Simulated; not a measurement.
The system is Sr(110).

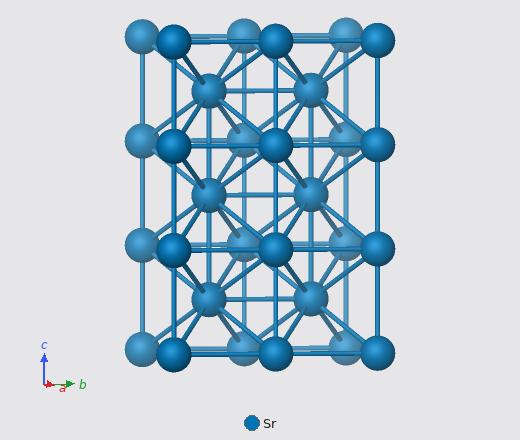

The structure (strontium blue). 1×2×1 cells are drawn. Some periodic images of atoms are drawn too.

The cell holds 7 atoms: 7 Sr. Its edges and angles: a = 6.080 Å, b = 4.299 Å, c = 30.898 Å, α = 90.0°, β = 90.0°, γ = 90.0°. Vacuum lies along c.

```xyz
7
Lattice="6.0800 0.0000 0.0000 0.0000 4.2992 0.0000 0.0000 0.0000 30.8976" Properties=species:S:1:pos:R:3
Sr    0.0000    0.0000    9.0000
Sr    3.0400    2.1496   11.1496
Sr    0.0000    0.0000   13.2992
Sr    3.0400    2.1496   15.4488
Sr    0.0000    0.0000   17.5984
Sr    3.0400    2.1496   19.7480
Sr    0.0000    0.0000   21.8976
```

Method: plane-wave DFT, PBE, built-in PAW. Run with metal Sr, face 110, setting cutoff 200 eV.

Running mean over 2.15 Å of the planar mean; the ramp of the sawtooth is left out.

Q: What does the calculation give for the electron's electrostatic potential energy less the Fermi level against z?

In the vacuum the potential turns flat, and its height over the Fermi level, 2.59 eV, is the work function of the face beside that plateau.

Table of electron's electrostatic potential energy less the Fermi level by z:

| z (Å) | electron's electrostatic potential energy less the Fermi level (eV) |
| --- | --- |
| 4 | 2.58 |
| 6 | 2.44 |
| 8 | -1.41 |
| 10 | -4.09 |
| 12 | -3.92 |
| 14 | -3.96 |
| 16 | -3.96 |
| 18 | -3.95 |
| 20 | -3.95 |
| 22 | -3.85 |
| 24 | 1.93 |
| 26 | 2.56 |

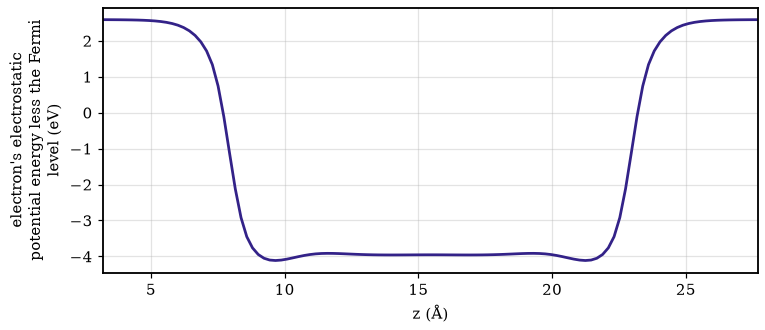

Electron's electrostatic potential energy less the Fermi level against z.

Wall times in the study that this comes from, which may hold more runs than are used here (PBE, Sr, 7 atoms), all on 2 threads of Arm Neoverse N1, shared host:

| run | k-mesh | cutoff | runs | wall time |
| --- | --- | --- | --- | --- |
| SCF | 7×10×1 | 200 eV | 1 | 52 s |
| SCF | 7×10×1 | 300 eV | 1 | 1.7 min |
| SCF | 7×10×1 | 420 eV | 5 | 2 to 2.8 min each |
| SCF | 7×10×1 | 600 eV | 1 | 4.9 min |
| SCF | 1×2×1 | 420 eV | 1 | 12 s |
| SCF | 2×3×1 | 420 eV | 1 | 30 s |
| SCF | 5×7×1 | 420 eV | 1 | 90 s |
| SCF | 10×15×1 | 420 eV | 1 | 5.6 min |
| SCF (altered settings) | 7×10×1 | 50 eV | 1 | 7.3 s |

[Logs are printed without paths, hosts, clocks, repeated set-up lines and the standing remarks that a program may print on its own settings, such as how far it seeks lower states.]

[Hosts, paths, dates, database ids (printed as entryN), source tags and the programs' standing remarks are cut or masked in the printed files.]

[Maps of the electrostatic potential energy from the program leave out the sawtooth potential of an applied field or a dipole correction, so their vacuum need not be flat; planar profiles and work functions include it.]
